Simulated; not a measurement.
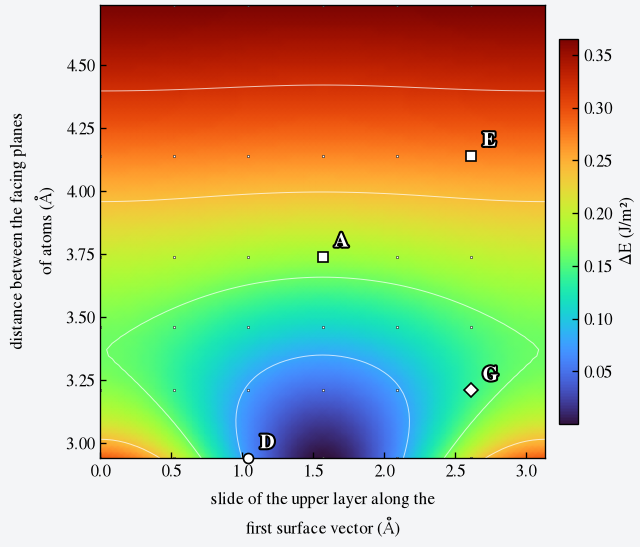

A bilayer of two MoS₂ sheets of the 1T type (6 atoms in the cell). The upper layer of a bilayer is slid along a line and lifted, both layers rigid. The first coordinate is: slide of the upper layer along the first surface vector, from S6 above S2; the second: distance between the facing planes of atoms. The grid has 6 × 6 points; 24 points were computed and 12 follow by symmetry. Points are written as (first, second). All energies are given in J/m² relative to the lowest grid point. Level of theory: DFT PBE+D3(BJ), scalar-relativistic, plane waves, PAW. Settings: cutoff 420 eV, k-mesh 12×12×1, gaussian smearing 0.1 eV, no spin polarisation.

The picture shows a smooth colour map with a few white contour lines, dots at the grid points, lettered points. Between grid points the surface is interpolated.

> Is D the lowest point of the computed grid?

No. D lies 0.069 J/m² above the lowest grid point, which is at (1.57 Å, 2.94 Å).

> What kind of point is each of A, E: minimum, saddle, maximum or slope?

A: on a slope; E: on a slope. (In these two coordinates alone; a stationary point may lie a little off the grid point.)

PAW datasets: the set soft_1.

The run behind this (6 atoms in its input) took 12 min of wall time on 2 threads of Arm Neoverse N1. Launch command: `dft run input.yaml --threads 2 --pin off --max-ram 6144MiB --backend cpu --events-out ev --progress --plain --runs-dir out`. The host was shared, and the program was a development build.
